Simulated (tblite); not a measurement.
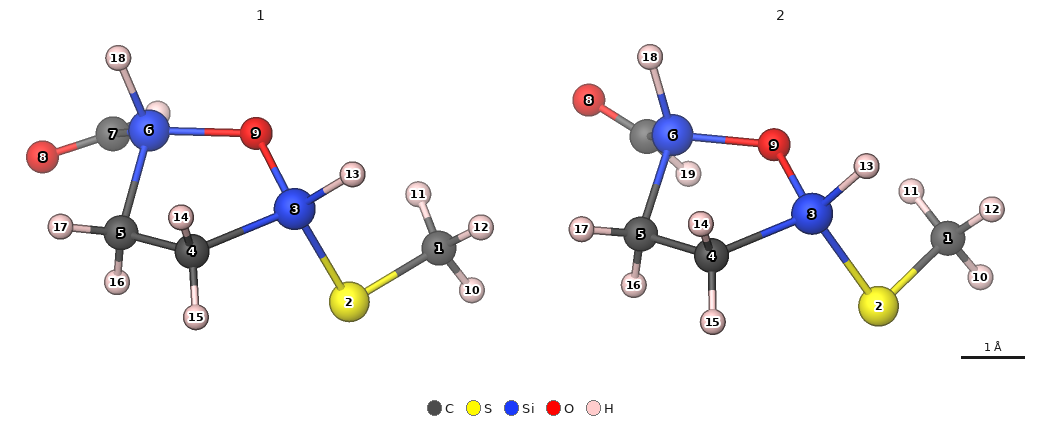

Two geometries of C4H10O2SSi2, drawn at one scale. One is the start of a relaxation, the other its converged end. Style: ball-and-stick. Shown from a free direction.

Level of theory: GFN2-xTB geometry optimisation, gas phase in tblite 0.8.0. 

Which geometry has the lower energy?

Answer. Structure 2 is the relaxed one. The largest move after the best rigid fit is that of O8, 1.03 Å. Largest moves by element: O 1.03 Å, H 0.99 Å, S 0.25 Å, C 0.25 Å, Si 0.13 Å. Among the contacts that change: Si6–O9 1.729 → 1.642 Å, Si3–O9 1.704 → 1.641 Å, C5–Si6 1.956 → 1.909 Å, Si6–C7 1.874 → 1.911 Å. Among the angles between lasting bonds that change: C7–Si6–O9 114.5° → 106.4°, C5–Si6–H18 108.7° → 115.8°, O9–Si3–H13 111.6° → 104.6°. Groups turn about Si6–C7 by about 50°. The energy falls by 0.397 eV in 143 geometry steps. Cost: 2.6 s on 1 thread of Arm Neoverse N1, with other jobs on the host.
